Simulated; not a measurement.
# Molecular dynamics, with input and output: Th$_{12}$H$_{2}$N (part 1 of 5)

System: Th$_{12}$H$_{2}$N (slab, 15 atoms in the cell).
Method: DFT PBEsol, scalar-relativistic, plane waves, PAW, no spin polarisation.

The input holds or restrains some coordinates. It belongs to a series of runs on one base structure; here: dynamics from the start.

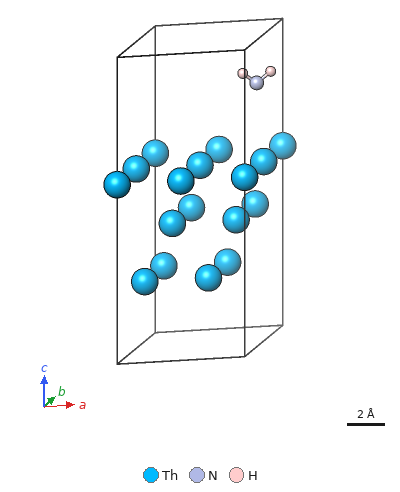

The starting structure (ball-and-stick view of the cell of the calculation, with the vacuum cut short, seen slightly off an axis). An atom can appear more than once, as a periodic image.

## Summary

- outcome: finished
- mean temperature over the second half: 1693 K
- trajectory: 370 steps, 277.5 fs
- ensemble: nve
- time step: 0.75 fs
- electrons treated: 151
- potential energy (free energy of the electrons) (last step): −157076.7461 eV
- Fermi energy (last step): 5.448 eV
- largest force (length of the vector) (last step), held atoms and coordinates included: 2.415 eV/Å
- hardware: 2 threads of Intel Xeon (Sapphire Rapids), 16 GiB of memory available, shared host
- wall time: 45 min (CPU time 87 min)
- peak memory: 1.8 GiB

## Notes

Spin–orbit coupling is left out, which matters for Th. The cell holds an odd number of electrons but the run has no spin polarisation. The k-point mesh may be coarse for a cell of this size, so the results may not be converged. So short a trajectory is not equilibrated.

## Input
```yaml
crystal:
  lattice:
    - [7.184205, 0.0, 0.0]
    - [3.592102, 6.221704, 0.0]
    - [0.0, 0.0, 18.865879]
  atoms:
    - { symbol: Th, position: [0.1666667, 0.1666667, 0.0530057] }
    - { symbol: Th, position: [0.6666667, 0.1666667, 0.0530057] }
    - { symbol: Th, position: [0.1666667, 0.6666667, 0.0530057] }
    - { symbol: Th, position: [0.6666667, 0.6666667, 0.0530057] }
    - { symbol: Th, position: [-0.1666667, 0.3333333, 0.2084684] }
    - { symbol: Th, position: [0.3333333, 0.3333333, 0.2084684] }
    - { symbol: Th, position: [-0.1666667, 0.8333333, 0.2084684] }
    - { symbol: Th, position: [0.3333333, 0.8333333, 0.2084684] }
    - { symbol: Th, position: [0.0, 0.0, 0.363931] }
    - { symbol: Th, position: [0.5, 0.0, 0.363931] }
    - { symbol: Th, position: [0.0, 0.5, 0.363931] }
    - { symbol: Th, position: [0.5, 0.5, 0.363931] }
    - { symbol: "N", position: [0.846705, 0.8275489, 0.5727224] }
    - { symbol: H, position: [0.7392875, 0.820052, 0.6045259] }
    - { symbol: H, position: [0.9541226, 0.8350458, 0.6045259] }
basis:
  ecutwfc: 420.0
kpoints:
  mp_grid: { grid: [2, 2, 1] }
hamiltonian:
  xc: pbesol
scf:
  occupations: { method: fermi_dirac, width: 0.15 }
  lower_state_search: "off"
md:
  timestep: 0.75
  n_steps: 370
  ensemble: nve
  initial_velocities: zero
  seed: 867124
  initial_site_velocities:
    - { site: 12, velocity: [0.007054, 0.0, -0.008407] }
    - { site: 13, velocity: [0.007054, 0.0, -0.008407] }
    - { site: 14, velocity: [0.007054, 0.0, -0.008407] }
  constraints: [{ sites: [0, 1, 2, 3] }]
```

Launch command:
```bash
dft run input.yaml --threads 2 --pin off --max-ram 5120MiB --backend cpu --events-out ev --progress --plain --runs-dir out
```

## Output
```
Warning: md: disabling space-group detection — thermal motion breaks the input geometry's symmetry, so no spatial operation reduces the k-mesh or symmetrises the density; time reversal is kept, so that k and −k are solved as one point where they differ and the mesh holds both, and exact exchange and, on two spinor components, a DFT+U term hold to it where the run has them: on two components no moment then forms, and a state that bears one, which a typed moment (crystal.atoms[].spin; refused beside efield: under a hybrid functional) reaches, can lie lower, under hf by electronvolts; crystal.symmetry.detect: false (a key that needs symmetry detection or time reversal refuses this as the deck is read) with time_reversal: false beside it drops time reversal too
band count auto-derived: 107 (N_el = 151.0; filled up to band 76; 91 by the electrons, moments and atoms)
Engine: dft, x86_64-unknown-linux-gnu
Pseudopotentials: kind: paw
Pseudopotential: Th, paw, valence charge 12, recommended cutoff 420 eV (normal), Th.paw
Pseudopotential: N, paw, valence charge 5, recommended cutoff 420 eV (normal), N.paw
Pseudopotential: H, paw, valence charge 1, recommended cutoff 420 eV (normal), H.paw
Functional definition: PBEsol
  exchange = pbesol_x
  correlation = pbesol_c
Crystal: 15 atoms, lattice volume = 843.267 Å³
Basis set: ecut = 420 eV, 16395 PW (Γ), exchange–correlation on 100×100×256 points (8 copies of the dense FFT grid, shifted against one another)
Bands: 107, of which v1, the nominal top of the filled ones, is band 76 counted from 1 (75 counted from 0)
Symmetry: 1 space group operations
k-points: 4
Non-local potential: Th, projectors of the file, l = 0: 3, l = 1: 2, l = 2: 2, l = 3: 3
Non-local potential: N, projectors of the file, l = 0: 2, l = 1: 2, l = 2: 1
Non-local potential: H, projectors of the file, l = 0: 2, l = 1: 1
PAW form: soft (Blöchl's): semilocal exchange-correlation on the pseudo side does not see the compensation charge
PAW frozen core: Th, regenerated for the run's functional, and the local potential with it (the file was generated under x = pbe(κ = 0.804, μ = 0.2195149727645171), c = pbe(β = 0.06672455060314922))
PAW frozen core: N, regenerated for the run's functional, and the local potential with it (the file was generated under x = pbe(κ = 0.804, μ = 0.2195149727645171), c = pbe(β = 0.06672455060314922))
PAW one-centre angular grid: Th, 590 points (default); XC on 64 Gauss nodes
PAW one-centre angular grid: N, 110 points (default); XC on 64 Gauss nodes
PAW one-centre angular grid: H, 110 points (default); XC on 64 Gauss nodes
Initial density: superposition of atomic densities (neutral atoms: chi_scale 0, normalization atom), corrected by the library's trained network
Initial wavefunctions: pseudopotential atomic-orbital guess
Functional: x = pbesol(κ = 0.804, μ = 0.12345679012345678), c = pbesol(β = 0.046)
SCF iter   1: F=—  HF=-157073.988516 eV  |F-HF|=—  |Δ(HF+E_count)|=         —  Δρ=1.73e-2  dr2=1.80e1  ethr=1.77e-3  ⟨swp⟩=5.8  Hψ=2130  notcnv=0
preconditioner: auto → LDOS  [metal: Δε(μ)=0.145 eV  Ē_g=2.551 eV  σ=0.150 eV  W_gap=0.23  n_scr=138 (ndim 8)  ℏωp=9.3 eV  f_vac=0.386  D(μ)=29.95/eV (n_scr^D=212)  β→1.0]
SCF iter   2: F=—  HF=-157083.527668 eV  |F-HF|=—  |Δ(HF+E_count)|=    9.54e0  Δρ=6.28e-2  dr2=1.27e2  ethr=1.77e-3  ⟨swp⟩=3.0  Hψ=784  notcnv=0  recentre
SCF iter   3: F=—  HF=-157073.678300 eV  |F-HF|=—  |Δ(HF+E_count)|=    9.85e0  Δρ=1.38e-2  dr2=8.92e0  ethr=1.77e-3  ⟨swp⟩=3.0  Hψ=740  notcnv=0
SCF iter   4: F=—  HF=-157073.163463 eV  |F-HF|=—  |Δ(HF+E_count)|=   5.15e-1  Δρ=4.64e-3  dr2=1.39e0  ethr=1.77e-3  ⟨swp⟩=2.0  Hψ=590  notcnv=0
SCF iter   5: F=—  HF=-157073.196790 eV  |F-HF|=—  |Δ(HF+E_count)|=   3.33e-2  Δρ=1.40e-2  dr2=2.96e0  ethr=9.18e-4  ⟨swp⟩=1.0  Hψ=496  notcnv=0
SCF iter   6: F=—  HF=-157073.137680 eV  |F-HF|=—  |Δ(HF+E_count)|=   5.91e-2  Δρ=4.12e-3  dr2=8.51e-1  ethr=9.18e-4  ⟨swp⟩=1.2  Hψ=429  notcnv=0
SCF iter   7: F=—  HF=-157073.169689 eV  |F-HF|=—  |Δ(HF+E_count)|=   3.20e-2  Δρ=6.68e-3  dr2=1.54e0  ethr=5.63e-4  ⟨swp⟩=1.0  Hψ=496  notcnv=0
SCF iter   8: F=—  HF=-157073.206755 eV  |F-HF|=—  |Δ(HF+E_count)|=   3.71e-2  Δρ=8.68e-3  dr2=2.11e0  ethr=5.63e-4  ⟨swp⟩=1.0  Hψ=428  notcnv=0
SCF iter   9: F=—  HF=-157073.150322 eV  |F-HF|=—  |Δ(HF+E_count)|=   5.64e-2  Δρ=6.63e-3  dr2=1.20e0  ethr=5.63e-4  ⟨swp⟩=1.0  Hψ=428  notcnv=0
SCF iter  10: F=—  HF=-157073.113725 eV  |F-HF|=—  |Δ(HF+E_count)|=   3.66e-2  Δρ=3.11e-3  dr2=2.63e-1  ethr=5.63e-4  ⟨swp⟩=1.0  Hψ=496  notcnv=0
SCF iter  11: F=—  HF=-157073.106662 eV  |F-HF|=—  |Δ(HF+E_count)|=   7.06e-3  Δρ=2.19e-4  dr2=7.34e-4  ethr=1.74e-4  ⟨swp⟩=1.0  Hψ=428  notcnv=0
SCF iter  12: F=—  HF=-157073.106798 eV  |F-HF|=—  |Δ(HF+E_count)|=   1.36e-4  Δρ=3.29e-4  dr2=2.72e-3  ethr=4.86e-7  ⟨swp⟩=4.8  Hψ=902  notcnv=0
SCF iter  13: F=—  HF=-157073.106813 eV  |F-HF|=—  |Δ(HF+E_count)|=   1.52e-5  Δρ=3.55e-4  dr2=3.23e-3  ethr=4.86e-7  ⟨swp⟩=2.0  Hψ=531  notcnv=0
SCF iter  14: F=—  HF=-157073.106748 eV  |F-HF|=—  |Δ(HF+E_count)|=   6.55e-5  Δρ=1.73e-4  dr2=7.71e-4  ethr=4.86e-7  ⟨swp⟩=1.0  Hψ=428  notcnv=0
SCF iter  15: F=—  HF=-157073.106728 eV  |F-HF|=—  |Δ(HF+E_count)|=   2.02e-5  Δρ=8.32e-6  dr2=1.75e-6  ethr=4.86e-7  ⟨swp⟩=1.0  Hψ=428  notcnv=0
SCF iter  16: F=—  HF=-157073.106877 eV  |F-HF|=—  |Δ(HF+E_count)|=   1.50e-4  Δρ=2.00e-5  dr2=1.04e-5  ethr=1.16e-9  ⟨swp⟩=5.0  Hψ=970  notcnv=0
SCF iter  17: F=—  HF=-157073.106877 eV  |F-HF|=—  |Δ(HF+E_count)|=   2.25e-7  Δρ=6.69e-6  dr2=1.15e-6  ethr=1.16e-9  ⟨swp⟩=1.0  Hψ=428  notcnv=0
SCF iter  18: F=-157073.106877 eV  HF=-157073.106877 eV  |F-HF|=6.43e-9  |Δ(HF+E_count)|=   2.35e-8  Δρ=5.30e-7  dr2=7.45e-9  ethr=9.93e-12  ⟨swp⟩=5.2  Hψ=1670  notcnv=0
SCF 1 converged in 18 iterations: F = -157073.106877 eV  dr2 = 7.45e-9
  greatest PAW one-centre occupation: 0.981 electrons in one spin orbital (limit 2), on the Th atom at site 6 (counted from 0), in its partial waves of l = 0
md step     0: t =     0.00 fs  T =    70.3 K  F+E_penalty+E_count = -157073.10687705 eV  E_kin = 0.100003 eV  conserved = -157073.00687454 eV  (18 SCF iters)
Initial density: handed on by an earlier stage of this run
Initial wavefunctions: those handed on with the density
iter 1 solved again at ethr=2.45e-5 eV; its pass at ethr=3.10e-3 eV (dr2=3.69e-2 eV) is discarded
SCF iter   1: F=—  HF=-157073.120951 eV  |F-HF|=—  |Δ(HF+E_count)|=         —  Δρ=1.23e-3  dr2=3.20e-2  ethr=2.45e-5  ⟨swp⟩=2.0  Hψ=1958  notcnv=0
preconditioner: auto → LDOS  [metal: Δε(μ)=0.089 eV  Ē_g=2.414 eV  σ=0.150 eV  W_gap=0.15  n_scr=138 (ndim 8)  ℏωp=9.3 eV  f_vac=0.394  D(μ)=32.61/eV (n_scr^D=236)  β→1.0]
SCF iter   2: F=—  HF=-157073.117117 eV  |F-HF|=—  |Δ(HF+E_count)|=   3.83e-3  Δρ=2.71e-4  dr2=2.80e-4  ethr=2.12e-5  ⟨swp⟩=2.0  Hψ=531  notcnv=0
SCF iter   3: F=—  HF=-157073.120002 eV  |F-HF|=—  |Δ(HF+E_count)|=   2.88e-3  Δρ=1.02e-4  dr2=2.08e-4  ethr=1.86e-7  ⟨swp⟩=3.0  Hψ=708  notcnv=0
SCF iter   4: F=—  HF=-157073.120036 eV  |F-HF|=—  |Δ(HF+E_count)|=   3.40e-5  Δρ=3.01e-5  dr2=1.33e-5  ethr=1.38e-7  ⟨swp⟩=2.0  Hψ=535  notcnv=0
SCF iter   5: F=—  HF=-157073.120133 eV  |F-HF|=—  |Δ(HF+E_count)|=   9.71e-5  Δρ=1.15e-5  dr2=2.09e-6  ethr=8.80e-9  ⟨swp⟩=2.0  Hψ=537  notcnv=0
SCF iter   6: F=—  HF=-157073.120133 eV  |F-HF|=—  |Δ(HF+E_count)|=   9.77e-8  Δρ=4.14e-6  dr2=3.03e-7  ethr=1.38e-9  ⟨swp⟩=2.0  Hψ=525  notcnv=0
[...]
md step     1: t =     0.75 fs  T =    79.2 K  F+E_penalty+E_count = -157073.12013296 eV  E_kin = 0.112670 eV  conserved = -157073.00746322 eV  (7 SCF iters)
[... from here on the SCF iterations and repeated set-up lines of each step are left out, up to the last step ...]
md step     2: t =     1.50 fs  T =    94.5 K  F+E_penalty+E_count = -157073.14285904 eV  E_kin = 0.134297 eV  conserved = -157073.00856226 eV  (8 SCF iters)
md step     3: t =     2.25 fs  T =   105.1 K  F+E_penalty+E_count = -157073.15850158 eV  E_kin = 0.149426 eV  conserved = -157073.00907544 eV  (8 SCF iters)
md step     4: t =     3.00 fs  T =   105.5 K  F+E_penalty+E_count = -157073.15870523 eV  E_kin = 0.150018 eV  conserved = -157073.00868686 eV  (8 SCF iters)
md step     5: t =     3.75 fs  T =    99.0 K  F+E_penalty+E_count = -157073.14869188 eV  E_kin = 0.140825 eV  conserved = -157073.00786641 eV  (6 SCF iters)
md step     6: t =     4.50 fs  T =    93.9 K  F+E_penalty+E_count = -157073.14072582 eV  E_kin = 0.133495 eV  conserved = -157073.00723120 eV  (5 SCF iters)
md step     7: t =     5.25 fs  T =    96.7 K  F+E_penalty+E_count = -157073.14457964 eV  E_kin = 0.137428 eV  conserved = -157073.00715124 eV  (3 SCF iters)
md step     8: t =     6.00 fs  T =   108.2 K  F+E_penalty+E_count = -157073.16150161 eV  E_kin = 0.153835 eV  conserved = -157073.00766641 eV  (5 SCF iters)
md step     9: t =     6.75 fs  T =   123.1 K  F+E_penalty+E_count = -157073.18354572 eV  E_kin = 0.175057 eV  conserved = -157073.00848832 eV  (4 SCF iters)
md step    10: t =     7.50 fs  T =   133.1 K  F+E_penalty+E_count = -157073.19830096 eV  E_kin = 0.189252 eV  conserved = -157073.00904865 eV  (8 SCF iters)
md step    11: t =     8.25 fs  T =   132.9 K  F+E_penalty+E_count = -157073.19780125 eV  E_kin = 0.189008 eV  conserved = -157073.00879320 eV  (4 SCF iters)
md step    12: t =     9.00 fs  T =   125.8 K  F+E_penalty+E_count = -157073.18658807 eV  E_kin = 0.178808 eV  conserved = -157073.00777992 eV  (5 SCF iters)
md step    13: t =     9.75 fs  T =   121.8 K  F+E_penalty+E_count = -157073.18011357 eV  E_kin = 0.173169 eV  conserved = -157073.00694477 eV  (4 SCF iters)
md step    14: t =    10.50 fs  T =   129.1 K  F+E_penalty+E_count = -157073.19073956 eV  E_kin = 0.183544 eV  conserved = -157073.00719529 eV  (4 SCF iters)
md step    15: t =    11.25 fs  T =   145.3 K  F+E_penalty+E_count = -157073.21479451 eV  E_kin = 0.206554 eV  conserved = -157073.00824009 eV  (4 SCF iters)
md step    16: t =    12.00 fs  T =   160.1 K  F+E_penalty+E_count = -157073.23667479 eV  E_kin = 0.227687 eV  conserved = -157073.00898762 eV  (5 SCF iters)
md step    17: t =    12.75 fs  T =   165.8 K  F+E_penalty+E_count = -157073.24464557 eV  E_kin = 0.235799 eV  conserved = -157073.00884677 eV  (5 SCF iters)
md step    18: t =    13.50 fs  T =   163.2 K  F+E_penalty+E_count = -157073.24010909 eV  E_kin = 0.232009 eV  conserved = -157073.00810020 eV  (6 SCF iters)
md step    19: t =    14.25 fs  T =   159.4 K  F+E_penalty+E_count = -157073.23404750 eV  E_kin = 0.226685 eV  conserved = -157073.00736286 eV  (4 SCF iters)
md step    20: t =    15.00 fs  T =   162.2 K  F+E_penalty+E_count = -157073.23773524 eV  E_kin = 0.230644 eV  conserved = -157073.00709122 eV  (7 SCF iters)
md step    21: t =    15.75 fs  T =   174.4 K  F+E_penalty+E_count = -157073.25537339 eV  E_kin = 0.247940 eV  conserved = -157073.00743371 eV  (5 SCF iters)
md step    22: t =    16.50 fs  T =   192.3 K  F+E_penalty+E_count = -157073.28164414 eV  E_kin = 0.273432 eV  conserved = -157073.00821191 eV  (5 SCF iters)
md step    23: t =    17.25 fs  T =   208.0 K  F+E_penalty+E_count = -157073.30467120 eV  E_kin = 0.295737 eV  conserved = -157073.00893403 eV  (4 SCF iters)
md step    24: t =    18.00 fs  T =   214.5 K  F+E_penalty+E_count = -157073.31391201 eV  E_kin = 0.304937 eV  conserved = -157073.00897500 eV  (5 SCF iters)
md step    25: t =    18.75 fs  T =   212.0 K  F+E_penalty+E_count = -157073.30950067 eV  E_kin = 0.301378 eV  conserved = -157073.00812243 eV  (6 SCF iters)
md step    26: t =    19.50 fs  T =   209.3 K  F+E_penalty+E_count = -157073.30466720 eV  E_kin = 0.297574 eV  conserved = -157073.00709309 eV  (5 SCF iters)
md step    27: t =    20.25 fs  T =   216.4 K  F+E_penalty+E_count = -157073.31469512 eV  E_kin = 0.307707 eV  conserved = -157073.00698849 eV  (5 SCF iters)
md step    28: t =    21.00 fs  T =   234.3 K  F+E_penalty+E_count = -157073.34111191 eV  E_kin = 0.333187 eV  conserved = -157073.00792455 eV  (5 SCF iters)
md step    29: t =    21.75 fs  T =   254.0 K  F+E_penalty+E_count = -157073.37005358 eV  E_kin = 0.361183 eV  conserved = -157073.00887019 eV  (6 SCF iters)
md step    30: t =    22.50 fs  T =   265.9 K  F+E_penalty+E_count = -157073.38700818 eV  E_kin = 0.378042 eV  conserved = -157073.00896614 eV  (9 SCF iters)
md step    31: t =    23.25 fs  T =   268.3 K  F+E_penalty+E_count = -157073.38982100 eV  E_kin = 0.381526 eV  conserved = -157073.00829461 eV  (6 SCF iters)
md step    32: t =    24.00 fs  T =   267.8 K  F+E_penalty+E_count = -157073.38819761 eV  E_kin = 0.380724 eV  conserved = -157073.00747343 eV  (4 SCF iters)
md step    33: t =    24.75 fs  T =   272.6 K  F+E_penalty+E_count = -157073.39458947 eV  E_kin = 0.387537 eV  conserved = -157073.00705240 eV  (4 SCF iters)
md step    34: t =    25.50 fs  T =   287.1 K  F+E_penalty+E_count = -157073.41549962 eV  E_kin = 0.408235 eV  conserved = -157073.00726444 eV  (4 SCF iters)
md step    35: t =    26.25 fs  T =   309.2 K  F+E_penalty+E_count = -157073.44763696 eV  E_kin = 0.439640 eV  conserved = -157073.00799670 eV  (5 SCF iters)
md step    36: t =    27.00 fs  T =   331.3 K  F+E_penalty+E_count = -157073.47979351 eV  E_kin = 0.470996 eV  conserved = -157073.00879729 eV  (4 SCF iters)
md step    37: t =    27.75 fs  T =   345.4 K  F+E_penalty+E_count = -157073.50011672 eV  E_kin = 0.491099 eV  conserved = -157073.00901775 eV  (4 SCF iters)
md step    38: t =    28.50 fs  T =   350.0 K  F+E_penalty+E_count = -157073.50593724 eV  E_kin = 0.497626 eV  conserved = -157073.00831102 eV  (5 SCF iters)
md step    39: t =    29.25 fs  T =   352.5 K  F+E_penalty+E_count = -157073.50836758 eV  E_kin = 0.501144 eV  conserved = -157073.00722398 eV  (6 SCF iters)
md step    40: t =    30.00 fs  T =   363.4 K  F+E_penalty+E_count = -157073.52364101 eV  E_kin = 0.516749 eV  conserved = -157073.00689239 eV  (7 SCF iters)
md step    41: t =    30.75 fs  T =   386.1 K  F+E_penalty+E_count = -157073.55663784 eV  E_kin = 0.548950 eV  conserved = -157073.00768824 eV  (4 SCF iters)
md step    42: t =    31.50 fs  T =   412.8 K  F+E_penalty+E_count = -157073.59561605 eV  E_kin = 0.586899 eV  conserved = -157073.00871676 eV  (5 SCF iters)
md step    43: t =    32.25 fs  T =   433.2 K  F+E_penalty+E_count = -157073.62494254 eV  E_kin = 0.615950 eV  conserved = -157073.00899267 eV  (5 SCF iters)
md step    44: t =    33.00 fs  T =   444.0 K  F+E_penalty+E_count = -157073.63976090 eV  E_kin = 0.631331 eV  conserved = -157073.00842959 eV  (5 SCF iters)
md step    45: t =    33.75 fs  T =   450.4 K  F+E_penalty+E_count = -157073.64804526 eV  E_kin = 0.640456 eV  conserved = -157073.00758908 eV  (5 SCF iters)
md step    46: t =    34.50 fs  T =   461.0 K  F+E_penalty+E_count = -157073.66247647 eV  E_kin = 0.655422 eV  conserved = -157073.00705417 eV  (4 SCF iters)
md step    47: t =    35.25 fs  T =   481.2 K  F+E_penalty+E_count = -157073.69129872 eV  E_kin = 0.684175 eV  conserved = -157073.00712412 eV  (4 SCF iters)
md step    48: t =    36.00 fs  T =   510.4 K  F+E_penalty+E_count = -157073.73342716 eV  E_kin = 0.725667 eV  conserved = -157073.00776046 eV  (6 SCF iters)
md step    49: t =    36.75 fs  T =   541.9 K  F+E_penalty+E_count = -157073.77908832 eV  E_kin = 0.770498 eV  conserved = -157073.00859043 eV  (5 SCF iters)
md step    50: t =    37.50 fs  T =   567.5 K  F+E_penalty+E_count = -157073.81590376 eV  E_kin = 0.806915 eV  conserved = -157073.00898888 eV  (8 SCF iters)
md step    51: t =    38.25 fs  T =   583.8 K  F+E_penalty+E_count = -157073.83854390 eV  E_kin = 0.830066 eV  conserved = -157073.00847784 eV  (5 SCF iters)
md step    52: t =    39.00 fs  T =   596.4 K  F+E_penalty+E_count = -157073.85535784 eV  E_kin = 0.847981 eV  conserved = -157073.00737699 eV  (5 SCF iters)
md step    53: t =    39.75 fs  T =   616.2 K  F+E_penalty+E_count = -157073.88290667 eV  E_kin = 0.876106 eV  conserved = -157073.00680020 eV  (5 SCF iters)
md step    54: t =    40.50 fs  T =   648.6 K  F+E_penalty+E_count = -157073.92966048 eV  E_kin = 0.922250 eV  conserved = -157073.00741094 eV  (5 SCF iters)
```
